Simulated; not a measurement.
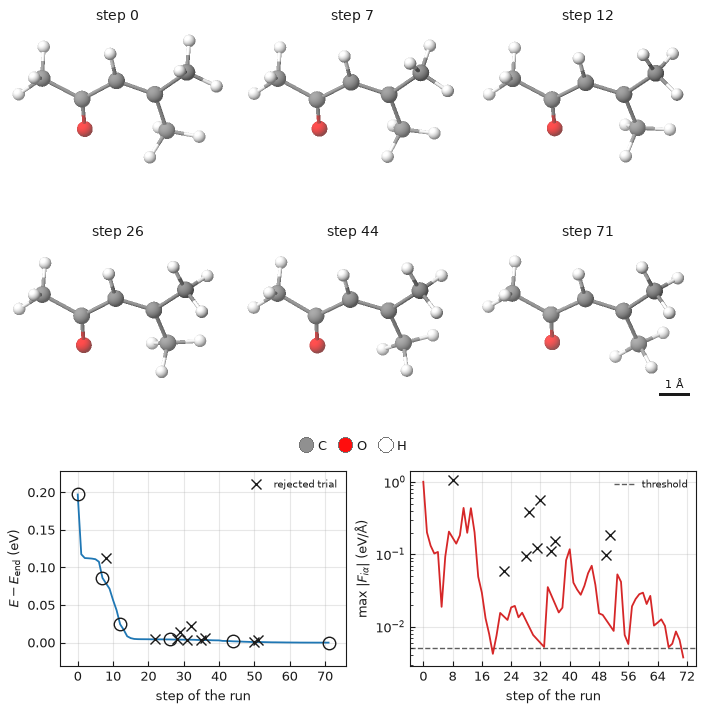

Frames of a relaxation of C6H10O, marked on the history of the run. The picture is a ball-and-stick view, seen from a free direction.

The start comes from PBE-D4/def2-SVP.

Level of theory: RKS PBE0-D4/def2-TZVP.

Input
```yaml
crystal:
  periodic: [false, false, false]
  atoms:
    - {symbol: C, position_ang: [1.177426, -2.291870, -1.221877]}
    - {symbol: C, position_ang: [0.878514, -0.818196, -0.972377]}
    - {symbol: O, position_ang: [1.406296, 0.060519, -1.657239]}
    - {symbol: C, position_ang: [-0.071663, -0.533465, 0.124003]}
    - {symbol: C, position_ang: [-0.479621, 0.711131, 0.513067]}
    - {symbol: C, position_ang: [0.005239, 1.972740, -0.149303]}
    - {symbol: C, position_ang: [-1.460439, 0.839468, 1.658358]}
    - {symbol: H, position_ang: [0.243725, -2.847602, -1.450965]}
    - {symbol: H, position_ang: [1.610932, -2.760286, -0.313020]}
    - {symbol: H, position_ang: [1.885800, -2.390757, -2.064077]}
    - {symbol: H, position_ang: [-0.476068, -1.407814, 0.663605]}
    - {symbol: H, position_ang: [-0.444810, 2.873994, 0.309670]}
    - {symbol: H, position_ang: [1.111101, 2.046542, -0.103420]}
    - {symbol: H, position_ang: [-0.213835, 1.961378, -1.236606]}
    - {symbol: H, position_ang: [-1.056244, 0.380379, 2.584962]}
    - {symbol: H, position_ang: [-2.409542, 0.309004, 1.433245]}
    - {symbol: H, position_ang: [-1.706801, 1.894845, 1.881974]}
basis:
  gaussian: {orbitals: def2-TZVP}
hamiltonian: {xc: pbe0, dispersion: d4}
relax: {f_tol: 0.005, max_steps: 150}
```

Command:
```bash
dft run in.yaml --threads 2 --pin off --events-out ev --progress --plain --max-ram 32768MiB --backend cuda --devices 0, --max-vram 18GiB
```

Describe the path.

After 61 accepted moves (71 points after the start) the energy has fallen by 0.197 eV. The largest force component goes from 1 to 0.0038 eV/Å. The line search rejected the trial steps at points 8, 22, 28, 29, 31, 32, 35, 36 and more of the run, counted from 0. The forces were under the threshold at step 19 (counted from 0), but the run went on from there. The atom that moves furthest after the best rigid fit is H13 (1.10 Å). By element the largest moves are H 1.10 Å, O 0.18 Å, C 0.14 Å. Among the contacts that change: C4–C5 1.366 → 1.343 Å, C2–O3 1.233 → 1.214 Å, C1–H10 1.105 → 1.088 Å, C1–H8 1.110 → 1.094 Å. Bond angles that change, for instance: H13–C6–H14 103.8° → 109.2°, H12–C6–H13 109.5° → 106.1°, C6–C5–C7 118.1° → 115.0°. Among other motions, groups turn about C5–C7 by about 60°, C5–C6 by about 55°. The run took about 210 s of wall time on a shared GPU. From step 0 to 7: H atoms move most (0.32 Å), energy −0.111 eV. From step 7 to 12: H atoms move most (0.39 Å), energy −0.062 eV. From step 12 to 26: H16 moves most (0.26 Å), energy −0.020 eV. From step 26 to 44: H13 moves most (0.36 Å), energy −0.003 eV. From step 44 to 71: H13 moves most (0.34 Å), energy −0.002 eV.

| step | E − E(0), eV | largest force component, eV/Å | note |
| --- | --- | --- | --- |
| 0 | 0.0000 | 1.0066 |  |
| 1 | -0.0796 | 0.2010 |  |
| 2 | -0.0846 | 0.1317 |  |
| 3 | -0.0849 | 0.1026 |  |
| 4 | -0.0853 | 0.1080 |  |
| 5 | -0.0862 | 0.0188 |  |
| 6 | -0.0896 | 0.0930 |  |
| 7 | -0.1111 | 0.2060 |  |
| 8 | -0.0841 | 1.0768 | rejected |
| 9 | -0.1254 | 0.1405 |  |
| 10 | -0.1406 | 0.1832 |  |
| 13 | -0.1800 | 0.4344 |  |
| 16 | -0.1923 | 0.0294 |  |
| 20 | -0.1927 | 0.0075 |  |
| 23 | -0.1928 | 0.0124 |  |
| 26 | -0.1929 | 0.0135 |  |
| 29 | -0.1835 | 0.3903 | rejected |
| 32 | -0.1749 | 0.5606 | rejected |
| 36 | -0.1916 | 0.1525 | rejected |
| 39 | -0.1942 | 0.0826 |  |
| 42 | -0.1950 | 0.0327 |  |
| 45 | -0.1956 | 0.0547 |  |
| 49 | -0.1963 | 0.0145 |  |
| 52 | -0.1964 | 0.0087 |  |
| 55 | -0.1968 | 0.0077 |  |
| 58 | -0.1969 | 0.0242 |  |
| 61 | -0.1970 | 0.0206 |  |
| 65 | -0.1971 | 0.0126 |  |
| 68 | -0.1972 | 0.0058 |  |
| 71 | -0.1972 | 0.0038 |  |

Hardware: one NVIDIA H100 GPU, with 2 threads of AMD EPYC 7R13. The host and GPU were shared, and the program was a development build.
